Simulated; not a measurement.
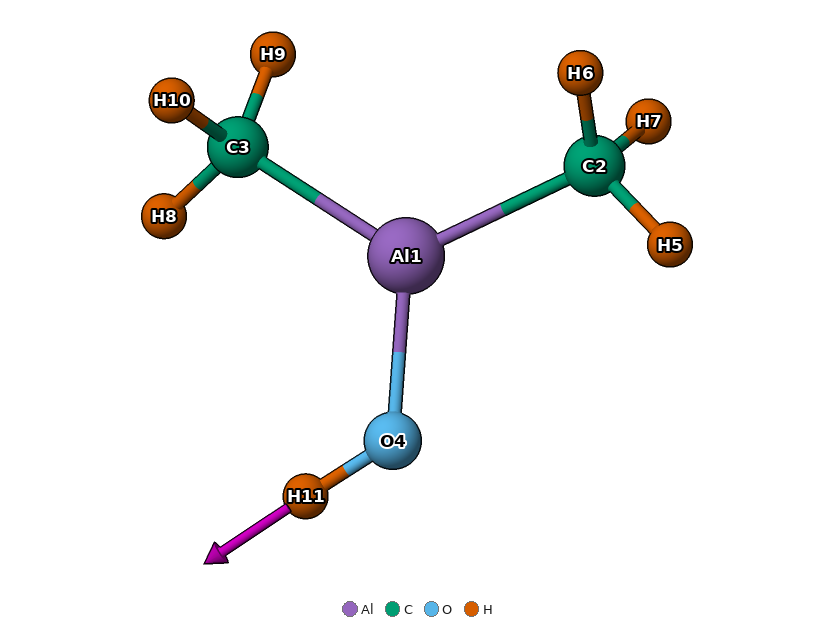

The arrows show one normal mode. Harmonic vibrations computed with RKS PBE0-D4/def2-TZVP at a stationary point of the same level.

Q: Describe the motion.

A: Mostly O–H stretching.

Q: At what wavenumber does it lie?

A: 3961 cm⁻¹; it is mode 27 of 27 counted from the lowest.

Time and hardware: the PBE0-D4/def2-TZVP vibrational analysis behind this (11 atoms in its input) took 2.1 min of wall time on 8 threads of Intel Xeon at 2.5 GHz. The host was shared, so the time is rough. The program was a development build.
